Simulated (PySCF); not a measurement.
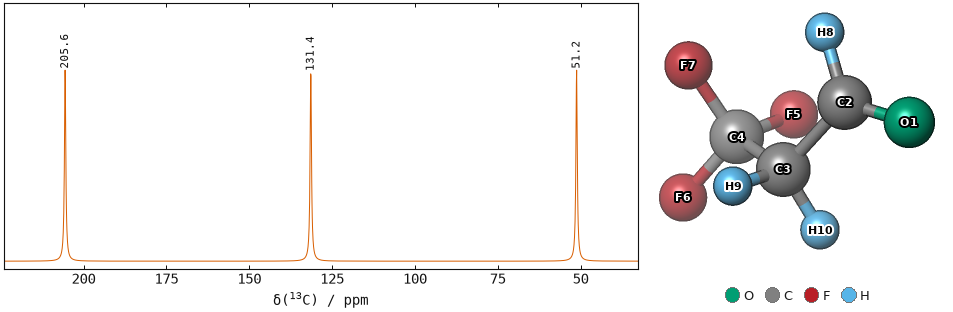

Spectrum and numbered structure of C₃H₃F₃O (3,3,3-trifluoropropanal), SMILES O=CCC(F)(F)F. GIAO shifts, PBE0/pcSseg-1 (IEF-PCM acetone), PySCF 2.14.0, at a PBE0-D3(BJ)/def2-SVP geometry (no frequency check), against TMS for ¹³C computed at the same level. fully decoupled, line heights follow the number of nuclei, widths are arbitrary (no quadrupolar broadening); values of one conformer, averaged over nuclei that symmetry or rotation about single bonds exchange, these motions taken as fast; other conformers aren't averaged in.

Q: Which ¹³C nuclei are the least shielded, and which the most?

A: Least shielded: C2 at 205.6 ppm. Most shielded: C3 at 51.2 ppm.

Run time: the PBE0/pcSseg-1 NMR shielding run behind this (10 atoms in its input) took 20 s of wall time on one thread of Arm Neoverse N1, with a peak memory of 0.71 GiB. The host was shared with other jobs.
